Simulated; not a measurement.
**Molecular dynamics, with input and output: SiN2H4 (part 1 of 3)**

The run: molecular dynamics of SiN2H4. Method and program: UKS PBE0-D4/def2-SVP.

It belongs to a series of runs on one base structure; here: dynamics from the last frame of an earlier run. Figures and captions count atoms from 1; the log counts them from 0 in places.

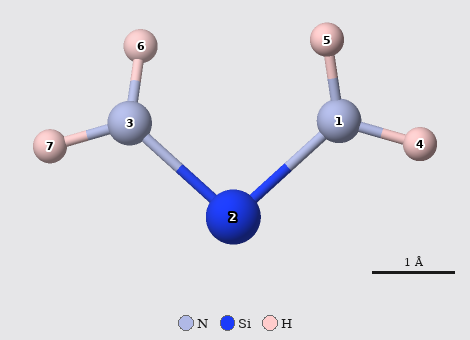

Fig. 1: The starting structure (ball-and-stick view, seen on its broad side; atoms are numbered from 1 in the order of the input). Bond lengths as drawn: H–N 1.02 to 1.04 Å and N–Si 1.73 to 1.75 Å.

## The input
```yaml
crystal:
  periodic: [false, false, false]
  atoms:
    - { symbol: "N", position_ang: [-1.194256, 0.339637, -0.334133] }
    - { symbol: Si, position_ang: [-0.180965, -1.087282, -0.44135] }
    - { symbol: "N", position_ang: [1.200699, -0.367114, 0.306035] }
    - { symbol: H, position_ang: [-2.180071, 0.330094, -0.651144] }
    - { symbol: H, position_ang: [-0.825423, 1.279868, -0.184891] }
    - { symbol: H, position_ang: [1.162543, 0.46203, 0.912404] }
    - { symbol: H, position_ang: [2.058791, -0.893057, 0.476602] }
magnetization:
  spin_polarized: true
basis:
  gaussian: { orbitals: def2-SVP }
hamiltonian:
  xc: pbe0
  dispersion: d4
md:
  timestep: 1.0
  n_steps: 150
  ensemble: nve
  temperature: 1500.0
  initial_velocities: maxwell_boltzmann
  seed: 959879
```

Launched with:
```bash
dft run input.yaml --threads 1 --pin off --max-ram 2048MiB --backend cpu --events-out ev --progress --plain --runs-dir out
```

## Output
```
Engine: dft, aarch64-unknown-linux-gnu
Functional definition: PBE0
  parameter a = 0.25
  parameter kappa = 0.804
  parameter beta = 0.06672455060314922
  exchange = (1 - a)*pbe_x(kappa = kappa, mu = beta*pi^2/3) + a*exact_x
  correlation = pbe_c(beta = beta)
711 factors; integrals over basis functions are off by at most 5.1e-4 eV
mean field evaluation 1: about -10902.4762 eV, gradient 4.8e1 eV
mean field evaluation 2: about -10888.6312 eV, gradient 7.0e1 eV
mean field evaluation 4: about -10911.7962 eV, gradient 1.8e0 eV
mean field evaluation 8: about -10911.8219 eV, gradient 1.5e-2 eV
mean field -10911.82194051 eV, -401.0020600153 hartree, gradient 6.1e-5 eV, S^2 0.000000; 0 other end points of the search recorded, 0 dependent functions left out
the calculation of the forces begins
reference -10911.82196427 eV, -401.0020608882 hartree; 16, 16 occupied and 50, 50 virtual orbitals, 711 factors
md step     0: t =     0.00 fs  T =  1500.0 K  F+E_penalty+E_count = -10911.91614740 eV  E_kin = 0.969450 eV  conserved = -10910.94669741 eV  (26 SCF iters)
these checks for a lower state are left out or cut short: starts, cluster_reference, orbital_swaps, neighbouring_geometries, increment
711 factors; integrals over basis functions are off by at most 4.5e-4 eV
mean field evaluation 16: about -10911.7629 eV, gradient 5.4e-2 eV
mean field -10911.76295685 eV, -400.9998924055 hartree, gradient 5.0e-5 eV, S^2 0.000000; 0 other end points of the search recorded, 0 dependent functions left out
the calculation of the forces begins
reference -10911.76298047 eV, -400.9998932736 hartree; 16, 16 occupied and 50, 50 virtual orbitals, 711 factors
md step     1: t =     1.00 fs  T =  1413.4 K  F+E_penalty+E_count = -10911.85689234 eV  E_kin = 0.913495 eV  conserved = -10910.94339706 eV  (29 SCF iters, 3 dispersion substeps)
[... from here on the SCF iterations and repeated set-up lines of each step are left out, up to the last step ...]
md step     2: t =     2.00 fs  T =  1247.0 K  F+E_penalty+E_count = -10911.74318993 eV  E_kin = 0.805927 eV  conserved = -10910.93726320 eV  (29 SCF iters, 3 dispersion substeps)
md step     3: t =     3.00 fs  T =  1130.9 K  F+E_penalty+E_count = -10911.66652386 eV  E_kin = 0.730930 eV  conserved = -10910.93559423 eV  (29 SCF iters, 3 dispersion substeps)
md step     4: t =     4.00 fs  T =  1091.6 K  F+E_penalty+E_count = -10911.64739382 eV  E_kin = 0.705494 eV  conserved = -10910.94190023 eV  (27 SCF iters, 3 dispersion substeps)
md step     5: t =     5.00 fs  T =  1004.6 K  F+E_penalty+E_count = -10911.59525032 eV  E_kin = 0.649268 eV  conserved = -10910.94598250 eV  (28 SCF iters, 3 dispersion substeps)
md step     6: t =     6.00 fs  T =   800.4 K  F+E_penalty+E_count = -10911.45592291 eV  E_kin = 0.517319 eV  conserved = -10910.93860365 eV  (28 SCF iters, 3 dispersion substeps)
md step     7: t =     7.00 fs  T =   622.0 K  F+E_penalty+E_count = -10911.33348228 eV  E_kin = 0.401970 eV  conserved = -10910.93151276 eV  (29 SCF iters, 3 dispersion substeps)
md step     8: t =     8.00 fs  T =   594.2 K  F+E_penalty+E_count = -10911.32241241 eV  E_kin = 0.384052 eV  conserved = -10910.93836087 eV  (28 SCF iters, 3 dispersion substeps)
md step     9: t =     9.00 fs  T =   602.2 K  F+E_penalty+E_count = -10911.33387996 eV  E_kin = 0.389204 eV  conserved = -10910.94467548 eV  (29 SCF iters, 3 dispersion substeps)
md step    10: t =    10.00 fs  T =   515.4 K  F+E_penalty+E_count = -10911.27494035 eV  E_kin = 0.333113 eV  conserved = -10910.94182703 eV  (30 SCF iters, 3 dispersion substeps)
md step    11: t =    11.00 fs  T =   385.8 K  F+E_penalty+E_count = -10911.18458463 eV  E_kin = 0.249374 eV  conserved = -10910.93521081 eV  (30 SCF iters, 3 dispersion substeps)
md step    12: t =    12.00 fs  T =   350.7 K  F+E_penalty+E_count = -10911.16035420 eV  E_kin = 0.226639 eV  conserved = -10910.93371533 eV  (29 SCF iters, 3 dispersion substeps)
md step    13: t =    13.00 fs  T =   437.9 K  F+E_penalty+E_count = -10911.22299702 eV  E_kin = 0.283037 eV  conserved = -10910.93996007 eV  (30 SCF iters, 3 dispersion substeps)
md step    14: t =    14.00 fs  T =   521.0 K  F+E_penalty+E_count = -10911.28168049 eV  E_kin = 0.336716 eV  conserved = -10910.94496434 eV  (29 SCF iters, 3 dispersion substeps)
md step    15: t =    15.00 fs  T =   503.1 K  F+E_penalty+E_count = -10911.26541328 eV  E_kin = 0.325147 eV  conserved = -10910.94026660 eV  (30 SCF iters, 3 dispersion substeps)
md step    16: t =    16.00 fs  T =   483.0 K  F+E_penalty+E_count = -10911.24410043 eV  E_kin = 0.312178 eV  conserved = -10910.93192257 eV  (29 SCF iters, 3 dispersion substeps)
md step    17: t =    17.00 fs  T =   611.3 K  F+E_penalty+E_count = -10911.33076093 eV  E_kin = 0.395093 eV  conserved = -10910.93566825 eV  (29 SCF iters, 3 dispersion substeps)
md step    18: t =    18.00 fs  T =   825.3 K  F+E_penalty+E_count = -10911.47694821 eV  E_kin = 0.533389 eV  conserved = -10910.94355880 eV  (29 SCF iters, 3 dispersion substeps)
md step    19: t =    19.00 fs  T =   968.8 K  F+E_penalty+E_count = -10911.56929743 eV  E_kin = 0.626126 eV  conserved = -10910.94317170 eV  (28 SCF iters, 3 dispersion substeps)
md step    20: t =    20.00 fs  T =  1034.5 K  F+E_penalty+E_count = -10911.60642046 eV  E_kin = 0.668569 eV  conserved = -10910.93785160 eV  (29 SCF iters, 3 dispersion substeps)
md step    21: t =    21.00 fs  T =  1122.9 K  F+E_penalty+E_count = -10911.66207064 eV  E_kin = 0.725710 eV  conserved = -10910.93636044 eV  (28 SCF iters, 3 dispersion substeps)
md step    22: t =    22.00 fs  T =  1261.6 K  F+E_penalty+E_count = -10911.75706445 eV  E_kin = 0.815383 eV  conserved = -10910.94168173 eV  (28 SCF iters, 3 dispersion substeps)
md step    23: t =    23.00 fs  T =  1346.4 K  F+E_penalty+E_count = -10911.81707256 eV  E_kin = 0.870154 eV  conserved = -10910.94691877 eV  (28 SCF iters, 3 dispersion substeps)
md step    24: t =    24.00 fs  T =  1281.4 K  F+E_penalty+E_count = -10911.77198966 eV  E_kin = 0.828159 eV  conserved = -10910.94383077 eV  (27 SCF iters, 3 dispersion substeps)
md step    25: t =    25.00 fs  T =  1142.6 K  F+E_penalty+E_count = -10911.67366529 eV  E_kin = 0.738485 eV  conserved = -10910.93517980 eV  (27 SCF iters, 3 dispersion substeps)
md step    26: t =    26.00 fs  T =  1086.4 K  F+E_penalty+E_count = -10911.63974969 eV  E_kin = 0.702110 eV  conserved = -10910.93763973 eV  (28 SCF iters, 3 dispersion substeps)
md step    27: t =    27.00 fs  T =  1071.7 K  F+E_penalty+E_count = -10911.63844700 eV  E_kin = 0.692610 eV  conserved = -10910.94583744 eV  (28 SCF iters, 3 dispersion substeps)
md step    28: t =    28.00 fs  T =   948.7 K  F+E_penalty+E_count = -10911.55741815 eV  E_kin = 0.613133 eV  conserved = -10910.94428486 eV  (28 SCF iters, 3 dispersion substeps)
md step    29: t =    29.00 fs  T =   743.0 K  F+E_penalty+E_count = -10911.41662680 eV  E_kin = 0.480205 eV  conserved = -10910.93642198 eV  (28 SCF iters, 3 dispersion substeps)
md step    30: t =    30.00 fs  T =   613.4 K  F+E_penalty+E_count = -10911.33024518 eV  E_kin = 0.396431 eV  conserved = -10910.93381453 eV  (28 SCF iters, 3 dispersion substeps)
md step    31: t =    31.00 fs  T =   615.2 K  F+E_penalty+E_count = -10911.33711827 eV  E_kin = 0.397597 eV  conserved = -10910.93952084 eV  (28 SCF iters, 3 dispersion substeps)
md step    32: t =    32.00 fs  T =   633.0 K  F+E_penalty+E_count = -10911.35399482 eV  E_kin = 0.409121 eV  conserved = -10910.94487347 eV  (28 SCF iters, 3 dispersion substeps)
md step    33: t =    33.00 fs  T =   555.1 K  F+E_penalty+E_count = -10911.30086671 eV  E_kin = 0.358782 eV  conserved = -10910.94208474 eV  (28 SCF iters, 3 dispersion substeps)
md step    34: t =    34.00 fs  T =   441.3 K  F+E_penalty+E_count = -10911.21929671 eV  E_kin = 0.285213 eV  conserved = -10910.93408380 eV  (28 SCF iters, 3 dispersion substeps)
md step    35: t =    35.00 fs  T =   437.0 K  F+E_penalty+E_count = -10911.21792595 eV  E_kin = 0.282402 eV  conserved = -10910.93552393 eV  (28 SCF iters, 3 dispersion substeps)
md step    36: t =    36.00 fs  T =   520.4 K  F+E_penalty+E_count = -10911.27892714 eV  E_kin = 0.336303 eV  conserved = -10910.94262370 eV  (28 SCF iters, 3 dispersion substeps)
md step    37: t =    37.00 fs  T =   559.0 K  F+E_penalty+E_count = -10911.30367544 eV  E_kin = 0.361285 eV  conserved = -10910.94239066 eV  (28 SCF iters, 3 dispersion substeps)
md step    38: t =    38.00 fs  T =   549.6 K  F+E_penalty+E_count = -10911.29180559 eV  E_kin = 0.355178 eV  conserved = -10910.93662743 eV  (28 SCF iters, 3 dispersion substeps)
md step    39: t =    39.00 fs  T =   607.1 K  F+E_penalty+E_count = -10911.32640684 eV  E_kin = 0.392346 eV  conserved = -10910.93406094 eV  (28 SCF iters, 3 dispersion substeps)
md step    40: t =    40.00 fs  T =   781.5 K  F+E_penalty+E_count = -10911.44394388 eV  E_kin = 0.505099 eV  conserved = -10910.93884519 eV  (29 SCF iters, 3 dispersion substeps)
md step    41: t =    41.00 fs  T =   973.6 K  F+E_penalty+E_count = -10911.57395939 eV  E_kin = 0.629232 eV  conserved = -10910.94472789 eV  (28 SCF iters, 3 dispersion substeps)
md step    42: t =    42.00 fs  T =  1058.7 K  F+E_penalty+E_count = -10911.62840864 eV  E_kin = 0.684243 eV  conserved = -10910.94416534 eV  (29 SCF iters, 3 dispersion substeps)
md step    43: t =    43.00 fs  T =  1046.2 K  F+E_penalty+E_count = -10911.61414548 eV  E_kin = 0.676169 eV  conserved = -10910.93797657 eV  (29 SCF iters, 3 dispersion substeps)
md step    44: t =    44.00 fs  T =  1043.9 K  F+E_penalty+E_count = -10911.61281074 eV  E_kin = 0.674695 eV  conserved = -10910.93811545 eV  (29 SCF iters, 3 dispersion substeps)
md step    45: t =    45.00 fs  T =  1050.6 K  F+E_penalty+E_count = -10911.62313652 eV  E_kin = 0.679029 eV  conserved = -10910.94410801 eV  (30 SCF iters, 3 dispersion substeps)
md step    46: t =    46.00 fs  T =   964.3 K  F+E_penalty+E_count = -10911.56719656 eV  E_kin = 0.623247 eV  conserved = -10910.94394909 eV  (29 SCF iters, 3 dispersion substeps)
md step    47: t =    47.00 fs  T =   792.0 K  F+E_penalty+E_count = -10911.44935265 eV  E_kin = 0.511855 eV  conserved = -10910.93749717 eV  (29 SCF iters, 3 dispersion substeps)
md step    48: t =    48.00 fs  T =   664.5 K  F+E_penalty+E_count = -10911.36343954 eV  E_kin = 0.429449 eV  conserved = -10910.93399086 eV  (29 SCF iters, 3 dispersion substeps)
md step    49: t =    49.00 fs  T =   650.5 K  F+E_penalty+E_count = -10911.35893781 eV  E_kin = 0.420440 eV  conserved = -10910.93849743 eV  (28 SCF iters, 3 dispersion substeps)
md step    50: t =    50.00 fs  T =   663.6 K  F+E_penalty+E_count = -10911.37232437 eV  E_kin = 0.428862 eV  conserved = -10910.94346215 eV  (28 SCF iters, 3 dispersion substeps)
md step    51: t =    51.00 fs  T =   605.0 K  F+E_penalty+E_count = -10911.33263377 eV  E_kin = 0.391031 eV  conserved = -10910.94160256 eV  (29 SCF iters, 3 dispersion substeps)
md step    52: t =    52.00 fs  T =   516.9 K  F+E_penalty+E_count = -10911.26952466 eV  E_kin = 0.334054 eV  conserved = -10910.93547068 eV  (29 SCF iters, 3 dispersion substeps)
md step    53: t =    53.00 fs  T =   514.0 K  F+E_penalty+E_count = -10911.26855880 eV  E_kin = 0.332173 eV  conserved = -10910.93638592 eV  (29 SCF iters, 3 dispersion substeps)
md step    54: t =    54.00 fs  T =   577.5 K  F+E_penalty+E_count = -10911.31637535 eV  E_kin = 0.373231 eV  conserved = -10910.94314395 eV  (28 SCF iters, 3 dispersion substeps)
md step    55: t =    55.00 fs  T =   576.8 K  F+E_penalty+E_count = -10911.31707632 eV  E_kin = 0.372817 eV  conserved = -10910.94425978 eV  (29 SCF iters, 3 dispersion substeps)
md step    56: t =    56.00 fs  T =   481.3 K  F+E_penalty+E_count = -10911.25000118 eV  E_kin = 0.311088 eV  conserved = -10910.93891341 eV  (29 SCF iters, 3 dispersion substeps)
md step    57: t =    57.00 fs  T =   396.6 K  F+E_penalty+E_count = -10911.19075314 eV  E_kin = 0.256323 eV  conserved = -10910.93443061 eV  (29 SCF iters, 3 dispersion substeps)
md step    58: t =    58.00 fs  T =   414.9 K  F+E_penalty+E_count = -10911.20435442 eV  E_kin = 0.268170 eV  conserved = -10910.93618425 eV  (28 SCF iters, 3 dispersion substeps)
md step    59: t =    59.00 fs  T =   506.1 K  F+E_penalty+E_count = -10911.26733099 eV  E_kin = 0.327076 eV  conserved = -10910.94025524 eV  (29 SCF iters, 3 dispersion substeps)
md step    60: t =    60.00 fs  T =   587.6 K  F+E_penalty+E_count = -10911.32040814 eV  E_kin = 0.379769 eV  conserved = -10910.94063903 eV  (30 SCF iters, 3 dispersion substeps)
md step    61: t =    61.00 fs  T =   655.7 K  F+E_penalty+E_count = -10911.36000494 eV  E_kin = 0.423805 eV  conserved = -10910.93619993 eV  (29 SCF iters, 3 dispersion substeps)
md step    62: t =    62.00 fs  T =   795.4 K  F+E_penalty+E_count = -10911.44926452 eV  E_kin = 0.514096 eV  conserved = -10910.93516823 eV  (29 SCF iters, 3 dispersion substeps)
md step    63: t =    63.00 fs  T =  1018.5 K  F+E_penalty+E_count = -10911.60021499 eV  E_kin = 0.658260 eV  conserved = -10910.94195500 eV  (28 SCF iters, 3 dispersion substeps)
md step    64: t =    64.00 fs  T =  1197.2 K  F+E_penalty+E_count = -10911.71967410 eV  E_kin = 0.773760 eV  conserved = -10910.94591405 eV  (28 SCF iters, 3 dispersion substeps)
md step    65: t =    65.00 fs  T =  1250.8 K  F+E_penalty+E_count = -10911.75055564 eV  E_kin = 0.808406 eV  conserved = -10910.94214946 eV  (28 SCF iters, 3 dispersion substeps)
md step    66: t =    66.00 fs  T =  1249.3 K  F+E_penalty+E_count = -10911.74518298 eV  E_kin = 0.807421 eV  conserved = -10910.93776202 eV  (28 SCF iters, 3 dispersion substeps)
md step    67: t =    67.00 fs  T =  1279.6 K  F+E_penalty+E_count = -10911.76633367 eV  E_kin = 0.826990 eV  conserved = -10910.93934415 eV  (27 SCF iters, 3 dispersion substeps)
md step    68: t =    68.00 fs  T =  1315.2 K  F+E_penalty+E_count = -10911.79324211 eV  E_kin = 0.850004 eV  conserved = -10910.94323830 eV  (28 SCF iters, 3 dispersion substeps)
md step    69: t =    69.00 fs  T =  1277.6 K  F+E_penalty+E_count = -10911.76905376 eV  E_kin = 0.825695 eV  conserved = -10910.94335842 eV  (29 SCF iters, 3 dispersion substeps)
md step    70: t =    70.00 fs  T =  1167.3 K  F+E_penalty+E_count = -10911.69303105 eV  E_kin = 0.754440 eV  conserved = -10910.93859141 eV  (29 SCF iters, 3 dispersion substeps)
md step    71: t =    71.00 fs  T =  1078.8 K  F+E_penalty+E_count = -10911.63371509 eV  E_kin = 0.697260 eV  conserved = -10910.93645497 eV  (28 SCF iters, 3 dispersion substeps)
md step    72: t =    72.00 fs  T =  1052.9 K  F+E_penalty+E_count = -10911.62174422 eV  E_kin = 0.680479 eV  conserved = -10910.94126519 eV  (28 SCF iters, 3 dispersion substeps)
md step    73: t =    73.00 fs  T =  1007.8 K  F+E_penalty+E_count = -10911.59519384 eV  E_kin = 0.651327 eV  conserved = -10910.94386695 eV  (28 SCF iters, 3 dispersion substeps)
md step    74: t =    74.00 fs  T =   895.6 K  F+E_penalty+E_count = -10911.51918066 eV  E_kin = 0.578817 eV  conserved = -10910.94036369 eV  (27 SCF iters, 3 dispersion substeps)
md step    75: t =    75.00 fs  T =   780.9 K  F+E_penalty+E_count = -10911.44239397 eV  E_kin = 0.504728 eV  conserved = -10910.93766619 eV  (28 SCF iters, 3 dispersion substeps)
md step    76: t =    76.00 fs  T =   720.4 K  F+E_penalty+E_count = -10911.40471175 eV  E_kin = 0.465584 eV  conserved = -10910.93912806 eV  (27 SCF iters, 3 dispersion substeps)
md step    77: t =    77.00 fs  T =   688.7 K  F+E_penalty+E_count = -10911.38619764 eV  E_kin = 0.445093 eV  conserved = -10910.94110456 eV  (27 SCF iters, 3 dispersion substeps)
md step    78: t =    78.00 fs  T =   640.9 K  F+E_penalty+E_count = -10911.35522213 eV  E_kin = 0.414204 eV  conserved = -10910.94101832 eV  (28 SCF iters, 3 dispersion substeps)
md step    79: t =    79.00 fs  T =   580.7 K  F+E_penalty+E_count = -10911.31344063 eV  E_kin = 0.375337 eV  conserved = -10910.93810362 eV  (28 SCF iters, 3 dispersion substeps)
md step    80: t =    80.00 fs  T =   569.4 K  F+E_penalty+E_count = -10911.30412338 eV  E_kin = 0.368021 eV  conserved = -10910.93610226 eV  (29 SCF iters, 3 dispersion substeps)
md step    81: t =    81.00 fs  T =   643.1 K  F+E_penalty+E_count = -10911.35460904 eV  E_kin = 0.415664 eV  conserved = -10910.93894466 eV  (28 SCF iters, 3 dispersion substeps)
md step    82: t =    82.00 fs  T =   748.1 K  F+E_penalty+E_count = -10911.42543248 eV  E_kin = 0.483527 eV  conserved = -10910.94190514 eV  (29 SCF iters, 3 dispersion substeps)
md step    83: t =    83.00 fs  T =   824.9 K  F+E_penalty+E_count = -10911.47386044 eV  E_kin = 0.533140 eV  conserved = -10910.94072061 eV  (28 SCF iters, 3 dispersion substeps)
md step    84: t =    84.00 fs  T =   888.0 K  F+E_penalty+E_count = -10911.51300690 eV  E_kin = 0.573929 eV  conserved = -10910.93907837 eV  (29 SCF iters, 3 dispersion substeps)
md step    85: t =    85.00 fs  T =   965.6 K  F+E_penalty+E_count = -10911.56424220 eV  E_kin = 0.624086 eV  conserved = -10910.94015589 eV  (28 SCF iters, 3 dispersion substeps)
```

The PBE0-D4/def2-SVP dynamics run behind this (7 atoms in its input) needed 5.8 min on one thread of Arm Neoverse V2. The host was shared, and the program was a development build.
